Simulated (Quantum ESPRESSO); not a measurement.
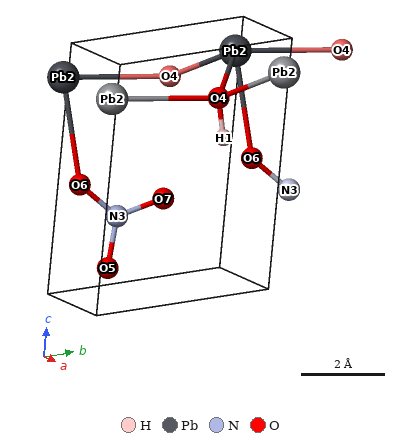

Figure 1. The structure as given in the input (ball-and-stick view of the cell of the calculation, seen slightly off an axis; neighbours outside the cell are drawn fainter; atoms are numbered from 1 in the order of the input). An atom can appear more than once, as a periodic image.

**Run report: PbHNO4, relaxation of cell and atoms (part 1 of 2)**

The run: relaxation of cell and atoms of PbHNO4 (7 atoms in the cell). Method and program: Kohn-Sham DFT of a periodic cell, PBE with D3(BJ), SSSP 1.3 efficiency PBE, no spin polarisation (Quantum ESPRESSO 7.5).

The structure was built on a prototype by a generator; it need not be a known phase.

What the program printed:
```
This program is part of the open-source Quantum ESPRESSO suite
     for quantum simulation of materials; please cite
         "P. Giannozzi et al., J. Phys.:Condens. Matter 21 395502 (2009);
         "P. Giannozzi et al., J. Phys.:Condens. Matter 29 465901 (2017);
         "P. Giannozzi et al., J. Chem. Phys. 152 154105 (2020);
          URL
     in publications or presentations arising from this work. More details at

     file Pb.pbe-dn-kjpaw_psl.0.2.2.UPF: wavefunction(s)  6S renormalized
     file O.pbe-n-kjpaw_psl.0.1.UPF: wavefunction(s)  2P renormalized

     K-points division:     npool     =       2
     Subspace diagonalization in iterative solution of the eigenvalue problem:
     a serial algorithm will be used

     --------------------
     sticks:   dense  smooth     PW     G-vecs:    dense   smooth      PW
     Min        1101     552    160                60790    21508    3368
     Max        1102     553    161                60793    21509    3369
     Sum        2203    1105    321               121583    43017    6737

     Using Slab Decomposition

     bravais-lattice index     =            0
     lattice parameter (alat)  =       7.9445  a.u.
     unit-cell volume          =     684.2150 (a.u.)^3
     number of atoms/cell      =            7
     number of atomic types    =            4
     number of electrons       =        44.00
     number of Kohn-Sham states=           31
     kinetic-energy cutoff     =      60.0000  Ry
     charge density cutoff     =     480.0000  Ry
     scf convergence threshold =      1.4E-09
     mixing beta               =       0.5000
     number of iterations used =            8  plain     mixing
     energy convergence thresh.=      1.0E-05
     force convergence thresh. =      4.0E-04
     press convergence thresh. =      3.0E-01
     Exchange-correlation= SLA  PW   PBX  PBC
                           (   1   4   3   4   0   0   0)
     nstep                     =           40

     celldm(1)=   7.944534  celldm(2)=   0.000000  celldm(3)=   0.000000
     celldm(4)=   0.000000  celldm(5)=   0.000000  celldm(6)=   0.000000

     crystal axes: (cart. coord. in units of alat)
               a(1) = (   0.998850   0.026443   0.040002 )
               a(2) = (   0.455749   0.925609   0.029895 )
               a(3) = (   0.418844   0.297947   1.515832 )

     reciprocal axes: (cart. coord. in units 2 pi/alat)
               b(1) = (  1.021705 -0.497103 -0.184602 )
               b(2) = ( -0.020641  1.097315 -0.209981 )
               b(3) = ( -0.026555 -0.008523  0.668716 )

     PseudoPot. # 1 for H  read from file:
     H.pbe-rrkjus_psl.1.0.0.UPF
     Pseudo is Ultrasoft, Zval =  1.0
     Generated using "atomic" code by A. Dal Corso  v.5.1
     Using radial grid of  929 points,  2 beta functions with:
                l(1) =   0
                l(2) =   0
     Q(r) pseudized with 0 coefficients

     PseudoPot. # 2 for Pb read from file:
     Pb.pbe-dn-kjpaw_psl.0.2.2.UPF
     Pseudo is Projector augmented-wave + core cor, Zval = 14.0
     Generated using "atomic" code by A. Dal Corso  v.5.0.99 svn rev. 10869
     Shape of augmentation charge: PSQ
     Using radial grid of 1281 points,  6 beta functions with:
                l(1) =   0
                l(2) =   0
                l(3) =   1
                l(4) =   1
                l(5) =   2
                l(6) =   2
     Q(r) pseudized with 0 coefficients

     PseudoPot. # 3 for N  read from file:
     N.pbe-n-radius_5.UPF
     Pseudo is Ultrasoft + core correction, Zval =  5.0
     Generated using "atomic" code by A. Dal Corso  v.5.1
     Using radial grid of 1085 points,  4 beta functions with:
                l(1) =   0
                l(2) =   0
                l(3) =   1
                l(4) =   1
     Q(r) pseudized with 0 coefficients

     PseudoPot. # 4 for O  read from file:
     O.pbe-n-kjpaw_psl.0.1.UPF
     Pseudo is Projector augmented-wave + core cor, Zval =  6.0
     Generated using "atomic" code by A. Dal Corso  v.5.0.99 svn rev. 10869
     Shape of augmentation charge: BESSEL
     Using radial grid of 1095 points,  4 beta functions with:
                l(1) =   0
                l(2) =   0
                l(3) =   1
                l(4) =   1
     Q(r) pseudized with 0 coefficients

     atomic species   valence    mass     pseudopotential
     H                 1.00     1.00800     H ( 1.00)
     Pb               14.00   207.20000     Pb( 1.00)
     N                 5.00    14.00700     N ( 1.00)
     O                 6.00    15.99900     O ( 1.00)

     No symmetry found

   Cartesian axes

     site n.     atom                  positions (alat units)
         1        H      tau(   1) = (   1.4642722   0.8419556   1.0079306  )
         2        Pb     tau(   2) = (   0.9374150   1.1266884   1.3728029  )
         3        N      tau(   3) = (   0.5143081   0.3638216   0.4762382  )
         4        O      tau(   4) = (   1.4550112   0.8577461   1.2411815  )
         5        O      tau(   5) = (   0.5358000   0.2510364   0.1933820  )
         6        O      tau(   6) = (   0.5190451   0.1779514   0.7086113  )
         7        O      tau(   7) = (   0.4886876   0.6594298   0.5104516  )

     --------------------------------------------
     DFT-D3 Dispersion Correction (3-body terms):
     --------------------------------------------
       Reference C6 values for interpolation:

         atom   Coordination number   C6
         H          0.912             6.05
         H          0.000            15.18
         N          0.000            50.54
         N          0.994            44.25
         N          2.014            39.35
         N          2.990            31.16
         O          0.000            31.01
         O          0.993            25.63
         O          1.989            20.74
         Pb         0.000          1477.63
         Pb         0.938          1266.00
         Pb         1.936          1088.91
         Pb         2.908          1048.37
         Pb         3.910           910.57

       Values used:

         atom   Coordination number  R0_AB[au]  C6      C8
         H          1.035            2.062      6.15     74.37
         Pb         2.947            4.041   1045.58 165532.50
         N          3.088            2.478     31.24    689.21
         O          2.538            2.345     20.74    418.60
         O          1.520            2.345     22.81    460.36
         O          1.416            2.345     23.81    480.45
         O          1.248            2.345     24.99    504.24

         Molecular C6 ( Ry / a.u.^6 ) =      3442.79

     number of k points=    26  Fermi-Dirac smearing, width (Ry)=  0.0037
                       cart. coord. in units 2pi/alat
        k(    1) = (   0.0000000   0.0000000   0.0000000), wk =   0.0416667
        k(    2) = (  -0.0088517  -0.0028409   0.2229054), wk =   0.0833333
        k(    3) = (  -0.0051602   0.2743288  -0.0524954), wk =   0.0833333
        k(    4) = (  -0.0140119   0.2714879   0.1704100), wk =   0.0833333
        k(    5) = (   0.0036914   0.2771697  -0.2754008), wk =   0.0833333
        k(    6) = (   0.0103205  -0.5486576   0.1049907), wk =   0.0416667
        k(    7) = (   0.0014688  -0.5514985   0.3278961), wk =   0.0833333
        k(    8) = (   0.2554262  -0.1242757  -0.0461504), wk =   0.0833333
        k(    9) = (   0.2465745  -0.1271166   0.1767550), wk =   0.0833333
        k(   10) = (   0.2642779  -0.1214347  -0.2690558), wk =   0.0833333
        k(   11) = (   0.2502660   0.1500531  -0.0986458), wk =   0.0833333
        k(   12) = (   0.2414143   0.1472122   0.1242596), wk =   0.0833333
        k(   13) = (   0.2591176   0.1528941  -0.3215512), wk =   0.0833333
        k(   14) = (   0.2657467  -0.6729333   0.0588403), wk =   0.0833333
        k(   15) = (   0.2568950  -0.6757742   0.2817457), wk =   0.0833333
        k(   16) = (   0.2745983  -0.6700924  -0.1640651), wk =   0.0833333
        k(   17) = (   0.2605864  -0.3986045   0.0063450), wk =   0.0833333
        k(   18) = (   0.2517348  -0.4014454   0.2292504), wk =   0.0833333
        k(   19) = (   0.2694381  -0.3957636  -0.2165604), wk =   0.0833333
        k(   20) = (  -0.5108524   0.2485514   0.0923008), wk =   0.0416667
        k(   21) = (  -0.5197041   0.2457104   0.3152062), wk =   0.0833333
        k(   22) = (  -0.5160126   0.5228802   0.0398054), wk =   0.0833333
        k(   23) = (  -0.5248643   0.5200392   0.2627108), wk =   0.0833333
        k(   24) = (  -0.5071610   0.5257211  -0.1831000), wk =   0.0833333
        k(   25) = (  -0.5005320  -0.3001063   0.1972915), wk =   0.0416667
        k(   26) = (  -0.5093836  -0.3029472   0.4201969), wk =   0.0833333

     Dense  grid:   121583 G-vectors     FFT dimensions: (  60,  60,  90)

     Smooth grid:    43017 G-vectors     FFT dimensions: (  40,  45,  64)

     Initial potential from superposition of free atoms

     starting charge      43.9976, renormalised to      44.0000
     Starting wfcs are   30 randomized atomic wfcs +    1 random wfcs
     Checking if some PAW data can be deallocated...

     Self-consistent Calculation

     iteration #  1     ecut=    60.00 Ry     beta= 0.50
     Davidson diagonalization with overlap
     ethr =  1.00E-02,  avg # of iterations =  6.3

     total energy              =   -1057.96649401 Ry
     estimated scf accuracy    <       1.30088748 Ry

     iteration #  2     ecut=    60.00 Ry     beta= 0.50
     Davidson diagonalization with overlap
     ethr =  2.96E-03,  avg # of iterations =  2.1

     total energy              =   -1058.30178032 Ry
     estimated scf accuracy    <       0.65822880 Ry

     iteration #  3     ecut=    60.00 Ry     beta= 0.50
     Davidson diagonalization with overlap
     ethr =  1.50E-03,  avg # of iterations =  2.0

     total energy              =   -1058.43526356 Ry
     estimated scf accuracy    <       0.05719235 Ry

     iteration #  4     ecut=    60.00 Ry     beta= 0.50
     Davidson diagonalization with overlap
     ethr =  1.30E-04,  avg # of iterations =  6.8

     total energy              =   -1058.44514559 Ry
     estimated scf accuracy    <       0.00769518 Ry

     iteration #  5     ecut=    60.00 Ry     beta= 0.50
     Davidson diagonalization with overlap
     ethr =  1.75E-05,  avg # of iterations =  6.4

     total energy              =   -1058.44810278 Ry
     estimated scf accuracy    <       0.00244139 Ry

     iteration #  6     ecut=    60.00 Ry     beta= 0.50
     Davidson diagonalization with overlap
     ethr =  5.55E-06,  avg # of iterations =  3.5

     total energy              =   -1058.44872025 Ry
     estimated scf accuracy    <       0.00070002 Ry

     iteration #  7     ecut=    60.00 Ry     beta= 0.50
     Davidson diagonalization with overlap
     ethr =  1.59E-06,  avg # of iterations =  4.1

     total energy              =   -1058.44887680 Ry
     estimated scf accuracy    <       0.00002542 Ry

     iteration #  8     ecut=    60.00 Ry     beta= 0.50
     Davidson diagonalization with overlap
     ethr =  5.78E-08,  avg # of iterations =  6.4

     total energy              =   -1058.44892271 Ry
     estimated scf accuracy    <       0.00000769 Ry

     iteration #  9     ecut=    60.00 Ry     beta= 0.50
     Davidson diagonalization with overlap
     ethr =  1.75E-08,  avg # of iterations =  2.7

     total energy              =   -1058.44892418 Ry
     estimated scf accuracy    <       0.00000169 Ry

     iteration # 10     ecut=    60.00 Ry     beta= 0.50
     Davidson diagonalization with overlap
     ethr =  3.85E-09,  avg # of iterations =  3.9

     total energy              =   -1058.44892478 Ry
     estimated scf accuracy    <       0.00000032 Ry

[... 204 further cycles ...]
     iteration #  7     ecut=    60.00 Ry     beta= 0.50
     Davidson diagonalization with overlap
     ethr =  1.31E-06,  avg # of iterations =  5.2

     total energy              =   -1058.44937918 Ry
     estimated scf accuracy    <       0.00017323 Ry

     iteration #  8     ecut=    60.00 Ry     beta= 0.50
     Davidson diagonalization with overlap
     ethr =  3.94E-07,  avg # of iterations =  2.2

     total energy              =   -1058.44942095 Ry
     estimated scf accuracy    <       0.00007936 Ry

     iteration #  9     ecut=    60.00 Ry     beta= 0.50
     Davidson diagonalization with overlap
     ethr =  1.80E-07,  avg # of iterations =  3.8

     total energy              =   -1058.44942632 Ry
     estimated scf accuracy    <       0.00001631 Ry

     iteration # 10     ecut=    60.00 Ry     beta= 0.50
     Davidson diagonalization with overlap
     ethr =  3.71E-08,  avg # of iterations =  3.3

     total energy              =   -1058.44942996 Ry
     estimated scf accuracy    <       0.00000063 Ry

     iteration # 11     ecut=    60.00 Ry     beta= 0.50
     Davidson diagonalization with overlap
     ethr =  1.43E-09,  avg # of iterations =  6.0

     total energy              =   -1058.44943198 Ry
     estimated scf accuracy    <       0.00000005 Ry

     iteration # 12     ecut=    60.00 Ry     beta= 0.50
     Davidson diagonalization with overlap
     ethr =  1.05E-10,  avg # of iterations =  4.6

     total energy              =   -1058.44943252 Ry
     estimated scf accuracy    <          8.4E-09 Ry

     iteration # 13     ecut=    60.00 Ry     beta= 0.50
     Davidson diagonalization with overlap
     ethr =  1.90E-11,  avg # of iterations =  4.5

     total energy              =   -1058.44943258 Ry
     estimated scf accuracy    <          1.1E-09 Ry

     iteration # 14     ecut=    60.00 Ry     beta= 0.50
     Davidson diagonalization with overlap
     ethr =  2.40E-12,  avg # of iterations =  4.6

     total energy              =   -1058.44943255 Ry
     estimated scf accuracy    <          1.0E-10 Ry

     iteration # 15     ecut=    60.00 Ry     beta= 0.50
     Davidson diagonalization with overlap
     ethr =  2.28E-13,  avg # of iterations =  3.8

     total energy              =   -1058.44943251 Ry
     estimated scf accuracy    <          3.4E-11 Ry

     iteration # 16     ecut=    60.00 Ry     beta= 0.50
     Davidson diagonalization with overlap
     ethr =  1.00E-13,  avg # of iterations =  4.7

     End of self-consistent calculation

          k = 0.0000 0.0000 0.0000 (  5215 PWs)   bands (ev):

   -22.3970 -16.9788 -16.6725 -14.1291 -11.7540 -11.7401 -11.7325 -11.7261
   -11.7237  -6.6732  -4.3727  -4.2311  -3.9276  -2.5344   0.0283   1.0550
     1.1830   1.4476   1.4932   2.0446   2.1059   2.8035   7.1184   7.8574
     9.1955   9.8336   9.9766  12.9446  14.0444  15.2679  15.7674

          k =-0.0091-0.0017 0.2234 (  5198 PWs)   bands (ev):

   -22.3960 -16.9843 -16.6781 -14.1162 -11.7567 -11.7398 -11.7319 -11.7255
   -11.7207  -6.6323  -4.4191  -4.2336  -3.9736  -2.4055  -0.4983   1.1296
     1.3216   1.4934   1.8699   2.0773   2.1258   2.7081   7.0325   7.4421
     9.2092   9.8882  10.8376  12.7044  13.4531  15.0636  15.6944

          k =-0.0053 0.2788-0.0511 (  5222 PWs)   bands (ev):

   -22.3698 -17.0476 -16.6835 -14.1188 -11.7685 -11.7417 -11.7380 -11.7052
   -11.6383  -6.4636  -4.3501  -4.3283  -4.0075  -2.6571  -0.5459   0.8677
     1.1003   1.3017   1.6487   2.1015   2.7047   3.0717   6.7963   7.8387
     8.6169  10.2552  10.9358  12.5171  13.3421  14.2748  15.5822

          k =-0.0145 0.2771 0.1723 (  5217 PWs)   bands (ev):
```

The PBE+D3(BJ) cell relaxation behind this (7 atoms in its input) needed 8.1 min of wall time on 4 MPI ranks of Intel Xeon 6975P-C (Granite Rapids). The command was `OMP_NUM_THREADS=1 mpirun -n 4 pw.x -nk 2 -in pw.in > pw.out`. The host was shared with other jobs, which can slow a run.
